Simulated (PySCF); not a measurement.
## Run report: C3H8B (charge −1), spin–spin coupling calculation

The run: spin–spin coupling calculation of C3H8B, charge −1, SMILES [BH3-]C1CC1. Method and program: WP04/def2-SVP indirect spin-spin coupling, non-relativistic, gas phase (PySCF 2.14.0).

The geometry comes from this level: GFN2-xTB. It belongs to a series of runs on one base structure; here: WP04/def2-SVP; grid level 4.

Figures and captions count atoms from 1; the log counts them from 0 in places.

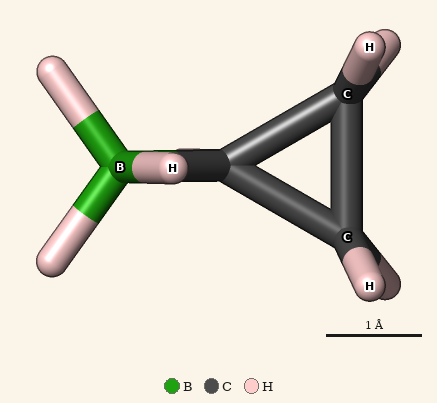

**Figure 1.** The structure as given in the input (stick view, seen at a tilt).

Key numbers:

| quantity | value |
| --- | --- |
| outcome | converged |
| total energy | −147.899422 hartree |
| HOMO | −2.53 eV |
| LUMO | 4.77 eV |
| hardware | 1 CPU thread, shared host |
| wall time | 27 s |
| peak memory | 0.51 GiB |

Settings noted for this run: WP04/def2-SVP; grid level 4.

The input:
```
{"job": {"kind": "j", "xc": "WP04", "basis": "def2-SVP", "grid": 4}, "charge": -1, "multiplicity": 1}
B      1.563793     0.175873     0.111817
C      0.089484    -0.209979    -0.477744
C     -1.019399    -0.727305     0.391504
C     -1.127447     0.633047    -0.230272
H      2.250850    -0.838665     0.183852
H      1.466879     0.679825     1.222778
H      2.110774     0.968660    -0.648514
H      0.099553    -0.663834    -1.472681
H     -1.688631    -1.506676     0.029762
H     -0.846907    -0.782257     1.458866
H     -1.870019     0.776709    -1.013960
H     -1.027733     1.493915     0.418565
```

The first line tells a small driver script what to run in PySCF; the rest is the geometry in Å.

Launched with:
```bash
OMP_NUM_THREADS=1 python <driver script> task.json out
```

What the program printed:
```
coarse grid: 9304 points
cycle   1  E = -147.7047416911  dE =  1.413e-01  |g| = 6.627e-01  |ddm| = 3.399e+00
cycle   2  E = -147.6219714087  dE =  8.277e-02  |g| = 8.821e-01  |ddm| = 2.507e+00
cycle   3  E = -147.8613995705  dE = -2.394e-01  |g| = 9.031e-02  |ddm| = 1.513e+00
cycle   4  E = -147.8635051675  dE = -2.106e-03  |g| = 2.867e-02  |ddm| = 1.244e-01
cycle   5  E = -147.8637073026  dE = -2.021e-04  |g| = 7.767e-03  |ddm| = 3.496e-02
cycle   6  E = -147.8637216541  dE = -1.435e-05  |g| = 2.517e-03  |ddm| = 1.170e-02
cycle   7  E = -147.8637234929  dE = -1.839e-06  |g| = 2.747e-04  |ddm| = 2.940e-03
final grid: 239592 points
cycle   8  E = -147.8994115622  dE = -4.772e-05  |g| = 5.996e-03  |ddm| = 3.754e-02
cycle   9  E = -147.8994034074  dE =  8.155e-06  |g| = 8.164e-03  |ddm| = 1.596e-02
cycle  10  E = -147.8994216842  dE = -1.828e-05  |g| = 3.400e-04  |ddm| = 9.373e-03
cycle  11  E = -147.8994217061  dE = -2.194e-08  |g| = 1.798e-04  |ddm| = 5.205e-04
cycle  12  E = -147.8994217138  dE = -7.707e-09  |g| = 4.406e-05  |ddm| = 2.022e-04
cycle  13  E = -147.8994217143  dE = -4.986e-10  |g| = 1.058e-05  |ddm| = 6.738e-05
```

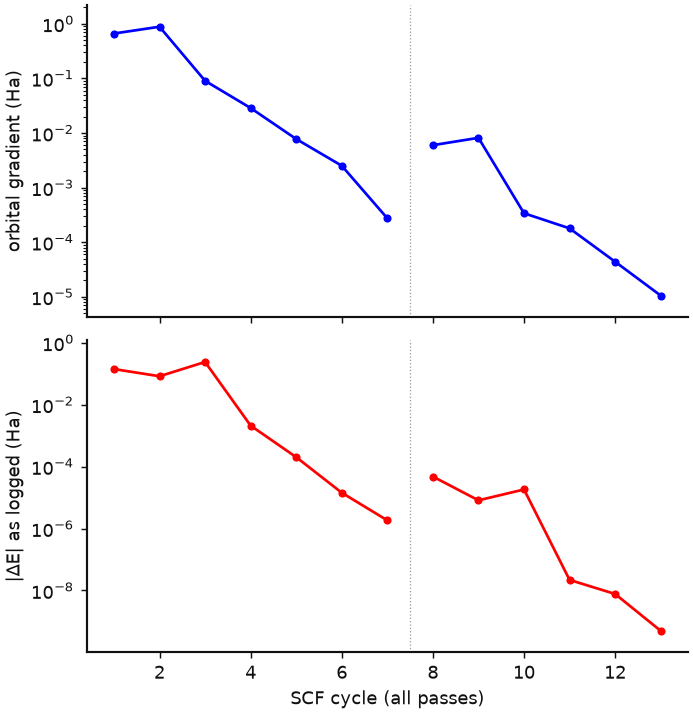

**Figure 2.** Convergence of the self-consistent field: orbital gradient and size of the energy change against the SCF cycle. The dotted line marks the change from a coarse to the final integration grid. The first 7 cycles use a coarse grid, the final grid takes over at cycle 8, and the field converges after 13 cycles in all.

```
converged SCF energy = -147.8994217143

Indirect spin-spin couplings (Hz)
  i      j    bonds     total        FC       PSO       DSO        SD
  0 B    1 C    1    104.724   104.410    -0.405     0.206     0.513
  0 B    2 C    2     -3.039    -2.938    -0.045    -0.041    -0.014
  0 B    3 C    2     -3.024    -2.923    -0.046    -0.041    -0.014
  0 B    4 H    1    136.822   136.303    -0.348     0.654     0.214
  0 B    5 H    1    138.668   138.144    -0.386     0.687     0.223
  0 B    6 H    1    136.874   136.354    -0.348     0.654     0.214
  0 B    7 H    2     -4.020    -3.913     0.138    -0.311     0.067
  0 B    8 H    3      1.926     2.109     0.322    -0.519     0.014
  0 B    9 H    3      3.891     3.909    -0.003    -0.006    -0.010
  0 B   10 H    3      1.933     2.116     0.322    -0.520     0.014
  0 B   11 H    3      3.896     3.914    -0.002    -0.006    -0.010
  1 C    2 C    1     45.705    46.541    -1.016     0.180         -
  1 C    3 C    1     45.735    46.571    -1.016     0.180         -
  1 C    4 H    2     -6.961    -6.960    -0.046     0.045         -
  1 C    5 H    2     -8.226    -8.243    -0.001     0.018         -
  1 C    6 H    2     -6.945    -6.943    -0.047     0.045         -
  1 C    7 H    1    193.492   191.649     0.926     0.917         -
  1 C    8 H    2     -4.657    -4.589     0.317    -0.385         -
  1 C    9 H    2     -1.956    -2.035     0.406    -0.326         -
  1 C   10 H    2     -4.651    -4.583     0.317    -0.385         -
  1 C   11 H    2     -1.934    -2.013     0.406    -0.326         -
  2 C    3 C    1     44.940    45.081    -0.312     0.172         -
  2 C    4 H    3      1.711     1.761     0.061    -0.111         -
  2 C    5 H    3      4.096     4.040     0.060    -0.004         -
  2 C    6 H    3     12.648    12.788     0.198    -0.338         -
  2 C    7 H    2     -5.208    -5.137     0.213    -0.284         -
  2 C    8 H    1    208.556   206.751     0.992     0.813         -
  2 C    9 H    1    221.438   219.950     0.672     0.816         -
  2 C   10 H    2     -4.813    -4.880     0.436    -0.369         -
  2 C   11 H    2     -4.551    -4.644     0.456    -0.363         -
  3 C    4 H    3     12.646    12.786     0.198    -0.338         -
  3 C    5 H    3      4.169     4.112     0.060    -0.003         -
  3 C    6 H    3      1.646     1.697     0.062    -0.113         -
  3 C    7 H    2     -5.209    -5.138     0.213    -0.284         -
  3 C    8 H    2     -4.809    -4.876     0.436    -0.369         -
  3 C    9 H    2     -4.546    -4.639     0.456    -0.364         -
  3 C   10 H    1    208.537   206.732     0.992     0.813         -
  3 C   11 H    1    221.453   219.965     0.671     0.816         -
  4 H    5 H    2     -9.995    -9.665     0.810    -1.140         -
  4 H    6 H    2    -10.374   -10.056     0.856    -1.174         -
  4 H    7 H    3      1.947     2.038     0.281    -0.373         -
  4 H    8 H    4     -0.528    -0.223     0.603    -0.908         -
  4 H    9 H    4     -0.337    -0.273     0.088    -0.152         -
  4 H   11 H    4     -0.815    -0.433     0.752    -1.134         -
  5 H    6 H    2     -9.967    -9.636     0.811    -1.142         -
  5 H    7 H    3      5.088     5.844     1.331    -2.087         -
  5 H    8 H    4     -0.714    -0.260     1.007    -1.461         -
  5 H   10 H    4     -0.709    -0.256     1.006    -1.460         -
  6 H    7 H    3      1.978     2.067     0.277    -0.366         -
  6 H    9 H    4     -0.816    -0.433     0.753    -1.136         -
  6 H   10 H    4     -0.529    -0.223     0.604    -0.909         -
  6 H   11 H    4     -0.339    -0.272     0.094    -0.161         -
  7 H    8 H    3      6.974     6.995     0.268    -0.289         -
  7 H    9 H    3      3.836     4.765     1.921    -2.851         -
  7 H   10 H    3      6.972     6.993     0.267    -0.288         -
  7 H   11 H    3      3.836     4.765     1.921    -2.851         -
  8 H    9 H    2     -5.435    -4.839     2.358    -2.954         -
  8 H   10 H    3      5.612     5.660     0.395    -0.443         -
  8 H   11 H    3      1.598     2.484     1.918    -2.804         -
  9 H   10 H    3      1.600     2.486     1.918    -2.803         -
  9 H   11 H    3      4.775     4.798     0.358    -0.381         -
 10 H   11 H    2     -5.428    -4.831     2.358    -2.955         -
```

Hardware: one thread of AMD EPYC 7571. The machine was shared with other jobs.
